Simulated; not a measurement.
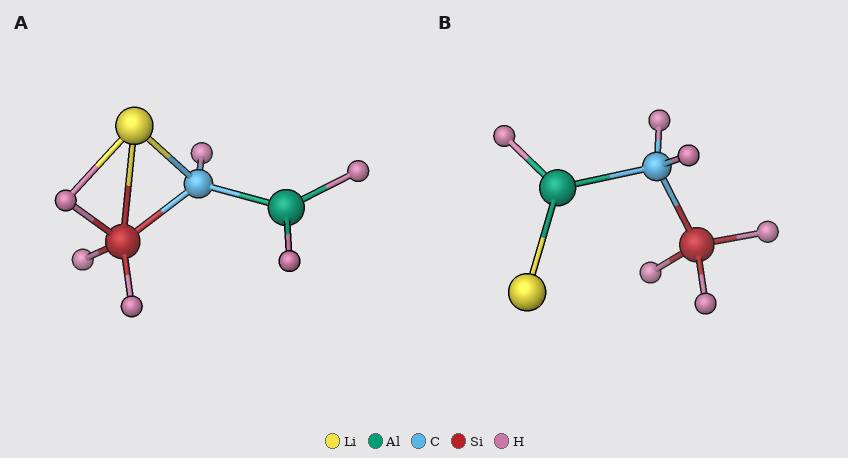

2 stationary structures of one formula. Geometries: PBE0-D4/def2-TZVP. Electronic energies: RHF-CCSD(T) (frozen core)/def2-TZVPP, without zero-point energy. No frequency run is at hand to confirm each as a minimum. Each is one conformer, not always the lowest.

### Which structure is the most stable?

A is lowest; B lies 7.7 kcal/mol above it.

Of two timed runs behind this (CCSD(T)/def2-TZVPP; inputs of 10 atoms), the shorter took 62 s of wall time and the longer 64 s, on 2 threads of Arm Neoverse V1. The hosts were shared, so the times are rough. The program was a development build.
